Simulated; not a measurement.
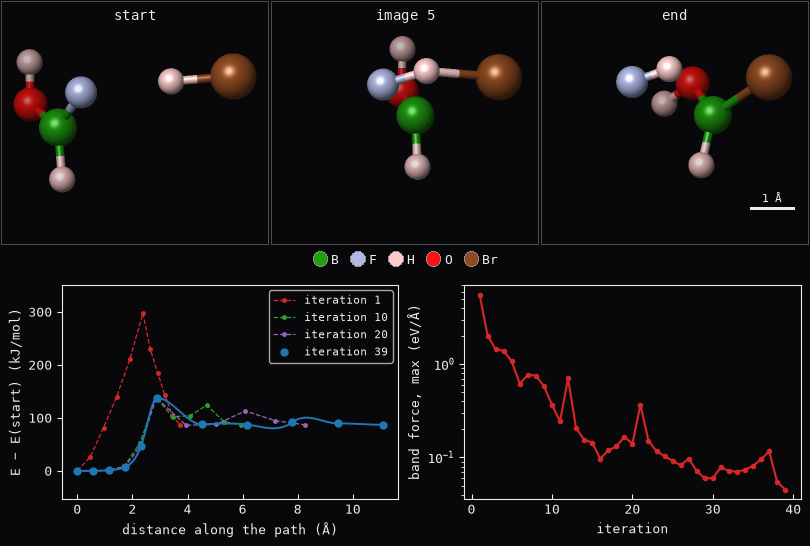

NEB run on BH$_{3}$OBrF. Images are numbered from 0 (start) to 10 (end). The plot follows the band through its iterations. The picture is a ball-and-stick view, seen at a tilt.

These are results of RKS B3LYP/def2-SVP, not measurements. Run with 9 movable images; climbing image; force threshold 0.05 eV/Å; iteration limit 53; starting path through a guess of the saddle point.

Question: Did the band converge, and can the barrier be trusted?

Answer: The run is converged, with reservations. The band converged in 39 iterations. The largest component of the band force went from 5.6 to 0.045 eV/Å. The climbing image converged on the top of the path. Its vibrational analysis gives one imaginary mode (646i cm⁻¹), as a transition state must have. The first iteration put the highest image at 297.7 kJ/mol. Forward barrier 137.9 kJ/mol, backward barrier 50.7 kJ/mol, with image 5 at the top; the reaction energy is +87.2 kJ/mol.

Wall times: B3LYP/def2-SVP vibrational analysis, 60 s; B3LYP/def2-SVP path search (7 atoms), 12 min. They ran on 2 threads of Arm Neoverse V1. The times give a sense of scale, and aren't a controlled comparison. The hosts were shared, so the times are rough. The program was a development build.
